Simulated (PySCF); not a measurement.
**C₃H₂FNS₂, SMILES `Fc1nscc1S`: what the electrons do**

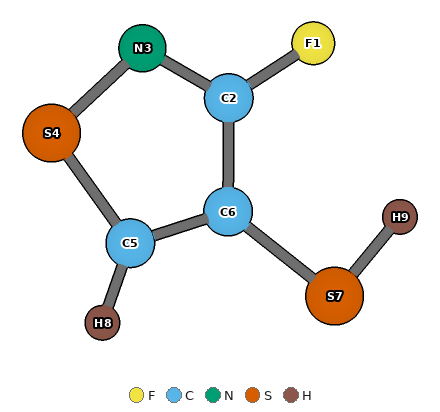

The molecule, with its atoms numbered as below. No frequency check shows the geometry to be a minimum.

Cartesian coordinates (Å):

```
F1      -0.5864   -2.0576    0.0000
C2       0.1168   -0.9284    0.0000
N3       1.4133   -0.9663    0.0000
S4       2.0273    0.5392    0.0000
C5       0.4910    1.3020    0.0000
C6      -0.4955    0.3533    0.0000
S7      -2.2218    0.6597    0.0000
H8       0.3870    2.3666    0.0000
H9      -2.5639   -0.6282    0.0000
```

## 1. Bonding charge

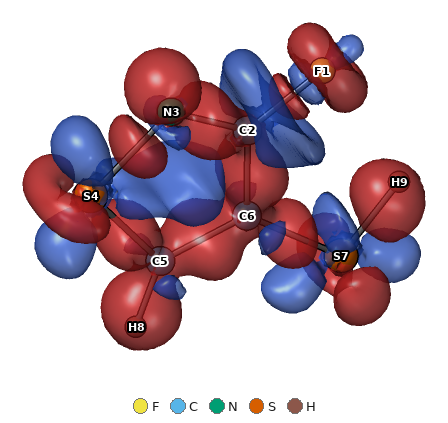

Deformation density (molecule less spherical, spin-averaged free atoms at the same positions), surfaces at ±0.07 e/Å³; red: gain, blue: loss.

Level of theory: BP86/def2-TZVP (PySCF), at a geometry from GFN2-xTB.

Describe the bonding that the map shows.

Answer. C5–H8: +0.75 e/Å³ at the bond critical point (bond length 1.07 Å, Mayer order 0.9). C5–C6: +0.65 e/Å³ at the bond critical point (bond length 1.37 Å, Mayer order 1.5). C2–N3: +0.65 e/Å³ at the bond critical point (bond length 1.30 Å, Mayer order 1.6). C2–C6: +0.61 e/Å³ at the bond critical point (bond length 1.42 Å, Mayer order 1.2). S7–H9: +0.45 e/Å³ at the bond critical point (bond length 1.33 Å, Mayer order 1.0). S4–C5: +0.34 e/Å³ at the bond critical point (bond length 1.72 Å, Mayer order 1.3). C6–S7: +0.28 e/Å³ at the bond critical point (bond length 1.75 Å, Mayer order 1.1). N3–S4: +0.14 e/Å³ at the bond critical point (bond length 1.63 Å, Mayer order 1.2). F1–C2: +0.04 e/Å³ at the bond critical point (bond length 1.33 Å, Mayer order 1.1); up to 0.6 Å beside the axis the gain reaches +0.29 e/Å³. In all, 2.1 electrons gather in the regions of gain relative to the promolecule. A small or negative value marks a very polar bond, one between electron-rich atoms, whose free-atom densities already overlap strongly, a long bond to a heavier atom, or a closed-shell contact such as a hydrogen bond.

Where do the Hirshfeld charges lie?

Answer. The highest Hirshfeld charge is on S4 (+0.17 e), the lowest on N3 (−0.20 e).

## 2. Bond critical points

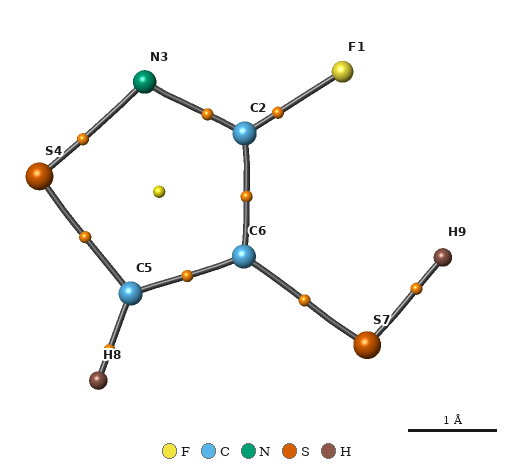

Molecular graph of the electron density (QTAIM): bond paths, bond critical points (orange), ring points (yellow, if any); weak paths are dashed.

How many critical points of each kind are there, and does the count close?

Answer. 9 nuclei, 9 bond, 1 ring and 0 cage critical points: 9 − 9 + 1 − 0 = 1, as the Poincaré–Hopf relation requires.

What does the calculation give at each kind of bond critical point?

Answer.
```json
{"bond": "C2–N3", "length (Å)": "1.297", "ρ (a.u.)": "0.378", "∇²ρ (a.u.)": "−1.24", "ε": "0.33", "H (a.u.)": "−0.619"}
{"bond": "C5–C6", "length (Å)": "1.369", "ρ (a.u.)": "0.323", "∇²ρ (a.u.)": "−0.90", "ε": "0.26", "H (a.u.)": "−0.352"}
{"bond": "C2–C6", "length (Å)": "1.420", "ρ (a.u.)": "0.299", "∇²ρ (a.u.)": "−0.81", "ε": "0.23", "H (a.u.)": "−0.302"}
{"bond": "C5–H8", "length (Å)": "1.070", "ρ (a.u.)": "0.290", "∇²ρ (a.u.)": "−1.04", "ε": "0.03", "H (a.u.)": "−0.300"}
{"bond": "F1–C2", "length (Å)": "1.330", "ρ (a.u.)": "0.277", "∇²ρ (a.u.)": "−0.17", "ε": "0.08", "H (a.u.)": "−0.427"}
{"bond": "N3–S4", "length (Å)": "1.626", "ρ (a.u.)": "0.234", "∇²ρ (a.u.)": "−0.21", "ε": "0.30", "H (a.u.)": "−0.278"}
{"bond": "S7–H9", "length (Å)": "1.333", "ρ (a.u.)": "0.221", "∇²ρ (a.u.)": "−0.65", "ε": "0.11", "H (a.u.)": "−0.210"}
{"bond": "S4–C5", "length (Å)": "1.715", "ρ (a.u.)": "0.218", "∇²ρ (a.u.)": "−0.44", "ε": "0.27", "H (a.u.)": "−0.186"}
{"bond": "C6–S7", "length (Å)": "1.753", "ρ (a.u.)": "0.199", "∇²ρ (a.u.)": "−0.38", "ε": "0.19", "H (a.u.)": "−0.159"}
```

What kind of interaction is F1–C2?

Answer. Shared-shell (covalent): ρ = 0.277, ∇²ρ = −0.17, H = −0.427 a.u.

## 3. Electrostatic potential

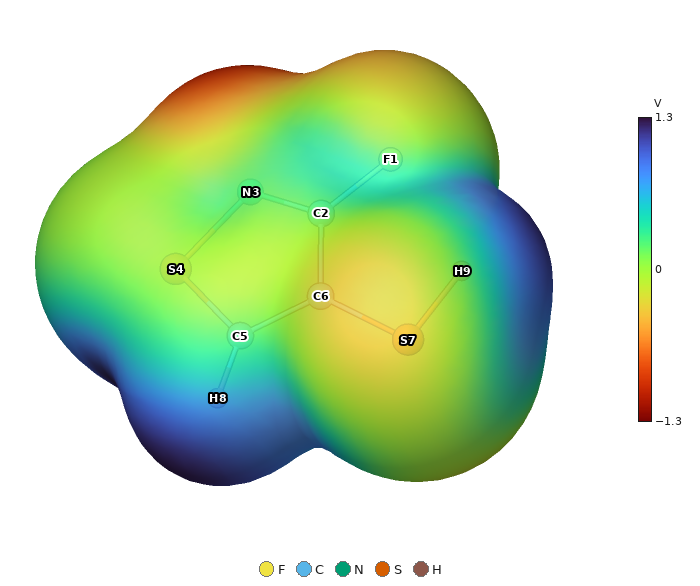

Electrostatic potential on the surface of electron density 0.001 a.u.

Where are the extremes of the potential on the surface?

Answer. Highest: 1.30 V, near H8 (1.86 Å) and S4 (2.00 Å), over C5 (2.1 Å). Further maxima include 0.38 V, 2.0 Å from S4; 0.25 V, near C2 (2.06 Å), N3 (2.15 Å) and C6 (2.16 Å). Lowest: −1.19 V, 1.9 Å from N3. Further minima include −0.42 V, off the molecular plane, over S7 (2.3 Å). The surface is sampled at points, so like sites can differ by a few per cent and only the strongest of them is named.

What volume does the surface enclose, and what is the dipole moment?

Answer. About 132 Å³; the dipole moment is 1.9 D.

## 4. Localised orbitals

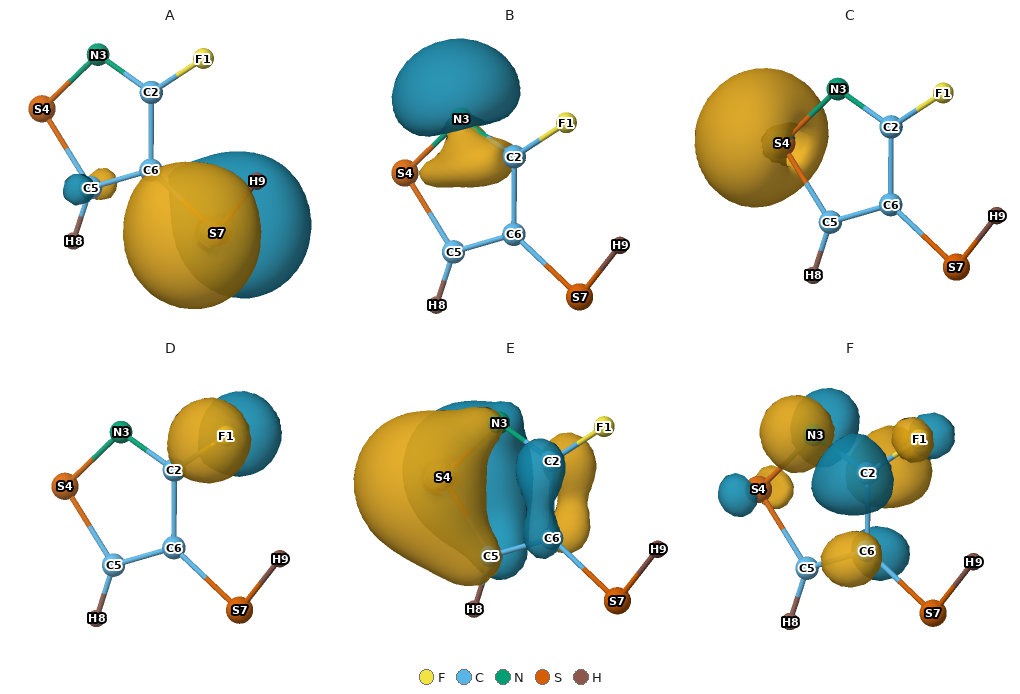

Intrinsic bond orbitals (IBO), occupied and valence-virtual; each surface holds about 85 % of the orbital's density. Energies are diagonal elements of the Fock matrix.

PySCF calculation, ωB97X/cc-pVTZ, gas phase; geometry: GFN2-xTB.

Name the orbitals, with their atomic make-up and energies.

Answer. By panel:
- A: lone pair on S7 (p-type) (S7 96 %; −10.5 eV)
- B: lone pair on N3 (sp1.7-type) (N3 96 %; −13.9 eV)
- C: lone pair on S4 (sp0.5-type) (S4 100 %; −17.6 eV)
- D: lone pair on F1 (p-type) (F1 96 %; −15.7 eV)
- E: lone pair on S4, partly donated to C5 (S4 83 %, C5 8 %, C2 4 %; −11.5 eV)
- F: delocalised π* orbital mainly over C2, N3 and C6 and further atoms (C2 49 %, N3 32 %, C6 8 %; 3.8 eV)

Which has the smallest and which the largest spatial spread?

Answer. Smallest: D (0.76 Å); largest: E (1.35 Å).

How do all the valence pairs divide up?

Answer. 19 pairs: 9 σ bonds, 7 lone pairs, 2 two-centre π bonds and 1 strongly polarised pair.

## 5. The π system

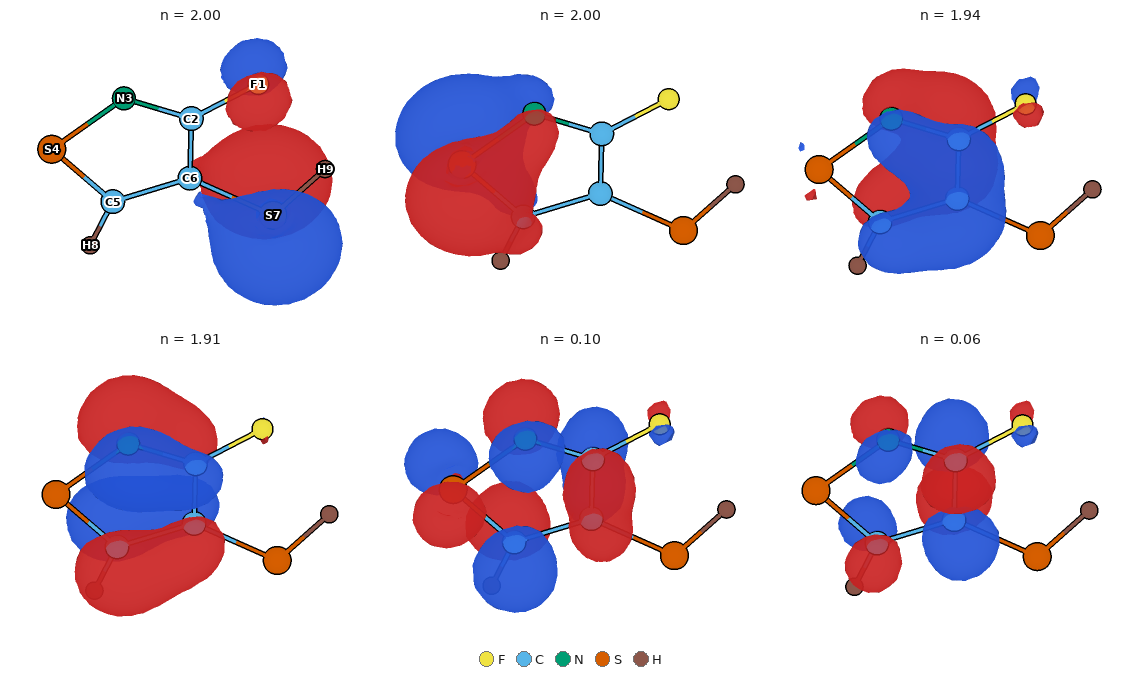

Natural orbitals of the π active space, CASSCF(8,6), singlet state, in order of falling occupation.

Computed with PySCF, 6-31+G* basis, geometry: GFN2-xTB.

How multiconfigurational is the state?

Answer. The leading determinant weighs 0.92; the effective number of unpaired electrons, Σ n²(2−n)², is 0.09; the most occupied of the weakly occupied orbitals holds 0.10 e, as in an ordinary closed-shell π system. The active space lowers the energy by 1.45 eV against Hartree–Fock.

Where does the lowest triplet lie relative to the singlet, at this geometry and within this active space?

Answer. 4.37 eV above it by strongly contracted NEVPT2 (+3.95 eV by CASSCF); a small basis tends to put such gaps a few tenths of an eV too high. This is a vertical energy for π states alone; a state that uses lone pairs or σ orbitals may lie lower.

The PySCF runs shown took 110 s, 91 s and 8.6 min on 1 thread of Intel(R) Xeon(R) Processor @ 2.50GHz (Skylake/Cascade Lake) (shared host).
